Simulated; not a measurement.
C$_{3}$H$_{8}$OSi (SMILES OCC1C[SiH2]1)

Input file:

```
crystal:
  periodic: [false, false, false]
  atoms:
    - {symbol: O, position_ang: [-2.267767, -0.684329, 0.049660]}
    - {symbol: C, position_ang: [-1.287126, 0.148380, -0.539927]}
    - {symbol: C, position_ang: [0.102412, -0.401197, -0.402034]}
    - {symbol: C, position_ang: [0.767205, -0.303007, 0.992046]}
    - {symbol: Si, position_ang: [1.605010, 0.678533, -0.330253]}
    - {symbol: H, position_ang: [-1.978522, -0.884098, 0.944596]}
    - {symbol: H, position_ang: [-1.562033, 0.230885, -1.593552]}
    - {symbol: H, position_ang: [-1.333582, 1.160958, -0.110320]}
    - {symbol: H, position_ang: [0.231570, -1.369270, -0.882057]}
    - {symbol: H, position_ang: [1.226506, -1.202596, 1.387378]}
    - {symbol: H, position_ang: [0.209048, 0.250872, 1.743714]}
    - {symbol: H, position_ang: [2.872482, 0.193674, -0.913792]}
    - {symbol: H, position_ang: [1.435297, 2.146599, -0.330659]}
basis:
  gaussian: {orbitals: def2-TZVPP}
hamiltonian: {xc: pbe0, dispersion: d4}
output: {orbitals: {seedname: orbitals}}
```

Command:

```sh
dft run in.yaml --threads 4 --pin off --events-out ev --progress --plain --max-ram 10444MiB
```

Geometry: PBE0-D4/def2-TZVP.

These are results of RKS PBE0-D4/def2-TZVPP, not measurements.

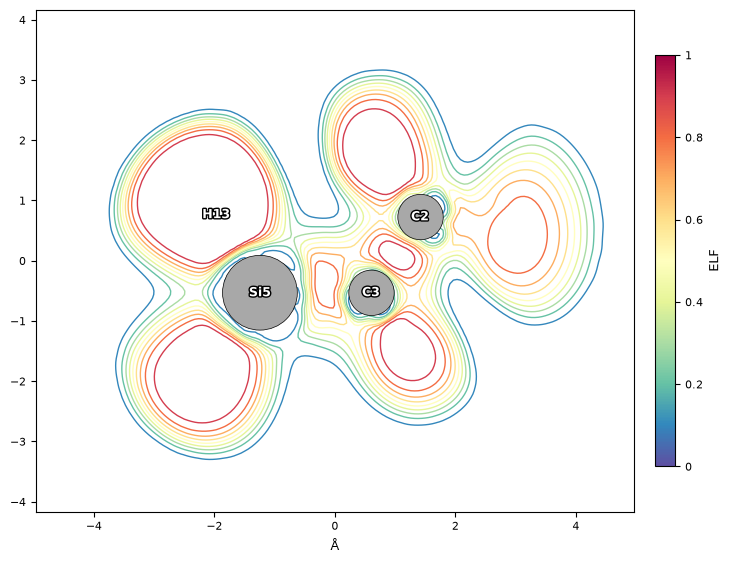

Figure 1. ELF on the plane of atoms C3, Si5 and H13. Grey discs cover the atomic cores.

Q: Interpret the plot.

A: The plane passes through C, Si and H nuclei.
C–C (1.50 Å): the ELF peaks at about 0.95 between the atoms, as expected for a shared electron pair.
C–Si (1.85 Å): the ELF peaks at about 0.85 between the atoms (a covalent bond).
Si–H (1.48 Å): the ELF climbs to about 1 towards the hydrogen, as it does in any bond to H.
The ELF also peaks beside O1, away from the bonds: lone-pair regions.

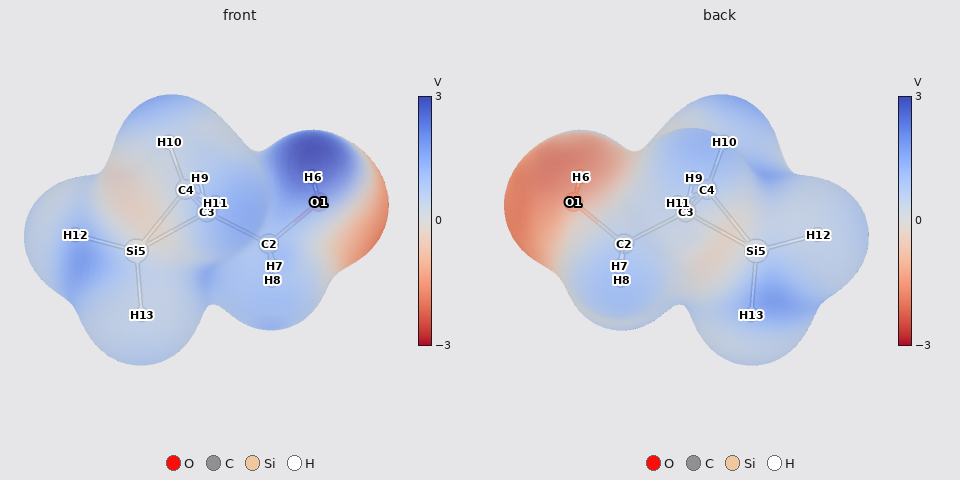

Figure 2. The electrostatic potential painted on the density surface at 0.004 e/bohr³, seen from the front and from behind; red is negative and blue positive.

Q: Where is the surface potential most negative and most positive?

A: The most negative region (about −1.9 V) lies over O1, the most positive (about +2.8 V) over H6. O1 is a likely acceptor of a hydrogen bond.

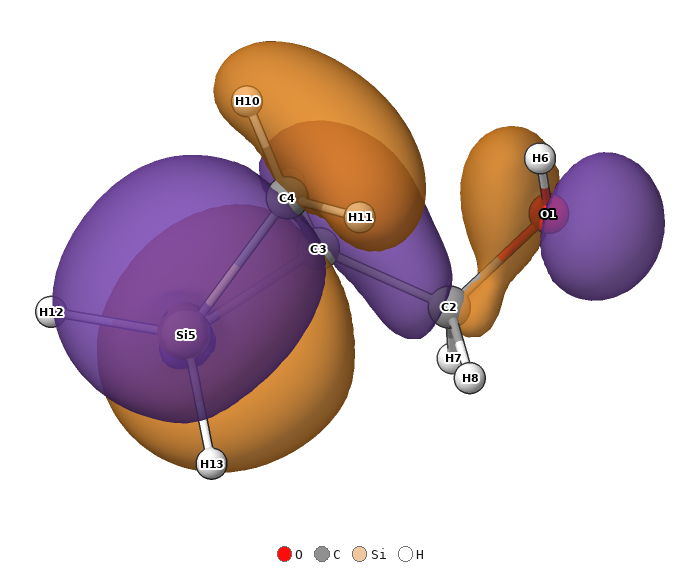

Figure 3. The HOMO at ±0.08 Å⁻³ᐟ² (orange and purple are the two phases), seen at a tilt.

Q: Describe this orbital and give its energy.

A: It lies mainly on Si5 (about 35 %), C3 (about 20 %), C4 (about 20 %) and O1 (about 10 %). Its energy is −7.02 eV.

Cost: the PBE0-D4/def2-TZVPP single point behind this (13 atoms in its input) took 3.4 s on 4 threads of Arm Neoverse V1. The host was shared with other jobs. The program was a development build.
